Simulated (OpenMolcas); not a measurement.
# C3HF3 (3,3,3-trifluoroprop-1-yne): CCSD(T)/ANO-XS-VDZP (DKH2)

What is the vertical electron affinity of C3HF3 (3,3,3-trifluoroprop-1-yne) at CCSD(T)/ANO-XS-VDZP (DKH2)? 

Program for the calculation: OpenMolcas 26.06.

1 further run of the same task is left out (set aside as unsound or not needed).

### 1 The system as given

C3HF3 has 7 atoms, charge 0, and is taken as a singlet. As SMILES, `C#CC(F)(F)F`. Geometry: relaxed at GFN2-xTB.

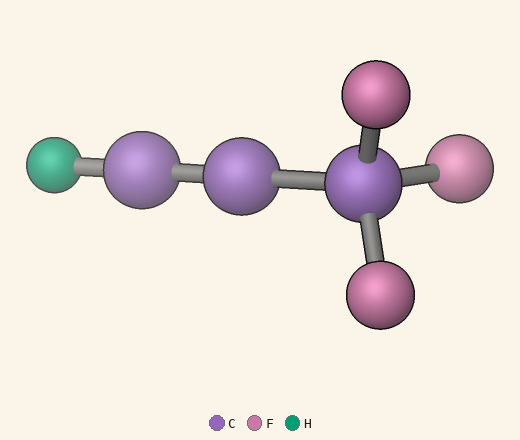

Viewed from a chosen angle; carbon purple, fluorine pink, hydrogen teal.

### 2 A single-point energy at CCSD(T)/ANO-XS-VDZP (DKH2)

File job.inp:

```
* C3HF3 CCSD(T)

&GATEWAY
  Coord
  7
  angstrom
  C        1.244810      -1.231410       0.058980
  C        0.395770      -0.390230       0.017070
  C       -0.641150       0.633570      -0.029300
  F       -1.834530       0.122800      -0.368440
  F       -0.358940       1.591490      -0.924830
  F       -0.800010       1.240750       1.155900
  H        1.994060      -1.966960       0.090610
  Basis = ANO-XS-VDZP
  Group = NoSym

&SEWARD
  Relativistic = R02E00

&SCF
  PrOrbitals = 0

&RASSCF
  FileOrb = $Project.ScfOrb
  Spin = 1
  Nactel = 0 0 0
  Inactive = 23
  Ras2 = 0
  OutOrbitals = Canonical
  OrbListing = Nothing

&MOTRA
  JobIph
  Frozen = 7

&CCSDT
  CCT
  Triples = 2
  Iterations = 50
  Extrapolation = 5 4
```

Started as:

```
$ export MOLCAS_MEM=1860
$ pymolcas job.inp > job.log
```

What it wrote:

```text
--- Start Module: gateway ---
[...]
--- Stop Module: gateway /rc=_RC_ALL_IS_WELL_ ---
[...]
      Basis functions           89
[...]
       Convergence after  11 Iterations
[...]
::    Total SCF energy                               -412.7299942723
[...]
      Total spin, S                                     0.0000000000
[...]
      Number of active orbitals                  0
[...]
      Spin quantum number                      0.0
[...]
      Active orbitals                            0
[...]
      Number of CSFs                             1
[...]
      Number of root(s) required                 1
[...]
      Convergence after  4 iterations
[...]
      Natural orbitals and occupation numbers for root  1
      ************************************************************************************************************************
      *                                                    Final results                                                     *
      ************************************************************************************************************************
[...]
::    RASSCF root number  1 Total energy:   -412.72999427
[...]
      Total electronic charge=   46.000000
      Total            charge=   -0.000000
[...]
      Dipole Moment (debye):
      Origin of the operator (angstrom)=   -0.4560    0.4500   -0.0208
                   X=  1.9922E+00               Y= -1.9590E+00               Z=  9.2476E-02           Total=  2.7956E+00
      Quadrupole Moment (debye*angstrom):
[...]
--- Start Module: motra ---
[...]
      *** WARNING: Default frozen orbitals is overwritten by user input.
      *** Default values:   6
[...]
--- Stop Module: motra /rc=_RC_ALL_IS_WELL_ ---
[...]
--- Start Module: ccsdt ---
[...]
      Convergence after                    11  Iterations
      Total energy (diff) :    -413.60178293      -0.00000008
[...]
 METHOD                       : CCSD+T(CCSD)+<T3(1)WT1> = CCSD(T)
[...]
       CCSD     =      -413.6017829298008
[...]
--- Stop Module: ccsdt /rc=_RC_ALL_IS_WELL_ ---
[...]
```

It took 92 s on 1 thread of Arm Neoverse V1, shared host; peak memory 0.49 GiB.

### 3 The doublet anion at the same level

File job.inp:

```
* C3HF3 CCSD(T)
&GATEWAY
COORD
7
angstrom
C        1.244810      -1.231410       0.058980
C        0.395770      -0.390230       0.017070
C       -0.641150       0.633570      -0.029300
F       -1.834530       0.122800      -0.368440
F       -0.358940       1.591490      -0.924830
F       -0.800010       1.240750       1.155900
H        1.994060      -1.966960       0.090610
BASIS = ANO-XS-VDZP
GROUP = NoSym
&SEWARD
RELATIVISTIC = R02E00
&SCF
UHF
CHARGE = -1
SPIN = 2
PRORBITALS = 0
&RASSCF
FILEORB = $Project.UnaOrb
SPIN = 2
NACTEL = 1 0 0
INACTIVE = 23
RAS2 = 1
OUTORBITALS = Canonical
ORBLISTING = Nothing
&MOTRA
JOBIPH
FROZEN = 7
&CCSDT
CCT
TRIPLES = 3
ITERATIONS = 50
EXTRAPOLATION = 5 4
```

Started as:

```
$ export MOLCAS_MEM=1860
$ pymolcas job.inp > job.log
```

What it wrote:

```text
--- Start Module: gateway ---
[...]
--- Stop Module: gateway /rc=_RC_ALL_IS_WELL_ ---
[...]
      Basis functions           89
[...]
       Convergence after  44 Iterations
[...]
::    Total SCF energy                               -412.6133667769
[...]
      Total spin, S                                     0.5063366011
[...]
      Number of active orbitals                  1
[...]
      Spin quantum number                      0.5
[...]
      Active orbitals                            1
[...]
      Number of CSFs                             1
[...]
      Number of root(s) required                 1
[...]
      Convergence after 10 iterations
[...]
      printout of CI-coefficients larger than  0.05 for root  1
      energy=    -412.609027
      conf/sym  1     Coeff  Weight
             1  u   1.00000 1.00000
      Natural orbitals and occupation numbers for root  1
      sym 1:   1.000000
      ************************************************************************************************************************
      *                                                    Final results                                                     *
[...]
::    RASSCF root number  1 Total energy:   -412.60902682
[...]
      Total electronic charge=   47.000000
      Total            charge=   -1.000000
[...]
      Dipole Moment (debye):
      Origin of the operator (angstrom)=   -0.4560    0.4500   -0.0208
                   X= -3.0049E+00               Y=  2.9961E+00               Z= -1.4121E-01           Total=  4.2457E+00
      Center of Charge (angstrom)
[...]
--- Start Module: motra ---
[...]
      *** WARNING: Default frozen orbitals is overwritten by user input.
      *** Default values:   6
[...]
--- Stop Module: motra /rc=_RC_ALL_IS_WELL_ ---
[...]
--- Start Module: ccsdt ---
[...]
      Convergence after                    16  Iterations
      Total energy (diff) :    -413.48790668      -0.00000007
[...]
 METHOD                       : CCSD+T(CCSD)+<T3(1)WT1>+<T3(1)UT2> = CCSD(T)
[...]
       CCSD     =      -413.4879066777395
[...]
--- Stop Module: ccsdt /rc=_RC_ALL_IS_WELL_ ---
[...]
```

It took 2.2 min on 1 thread of Arm Neoverse V1, shared host; peak memory 0.49 GiB.

### 4 Summary of results

Level: CCSD(T)/ANO-XS-VDZP (DKH2), 7 core and valence orbitals frozen.

| quantity | value |
| --- | --- |
| singlet C3HF3: total energy | -413.62714 Eh |
| singlet C3HF3: dipole moment (mean-field density) | 2.80 D |
| singlet C3HF3: HOMO energy (Hartree–Fock orbitals) | -12.26 eV |
| singlet C3HF3: LUMO energy (Hartree–Fock orbitals) | 4.06 eV |
| singlet C3HF3: HOMO–LUMO gap (Hartree–Fock orbitals) | 16.31 eV |
| singlet C3HF3: correlation energy (7 orbitals frozen) | -897.1 mEh |
| singlet C3HF3: (T) correction | -25.35 mEh |
| doublet anion: total energy | -413.51203 Eh |
| doublet anion: (T) correction | -24.12 mEh |
| vertical electron affinity (to the doublet anion) | -3.132 eV |

What this shows: The anion lies 3.13 eV (72 kcal/mol) above the neutral: the electron isn't bound at this level, and such a value depends on the basis. Without diffuse functions anions come out too high. Mulliken charges (singlet C3HF3) of the mean-field density run from -0.24 on F4 to +0.70 on C3; they depend strongly on the basis. The triples (singlet C3HF3) make up 2.8 % of the correlation energy.
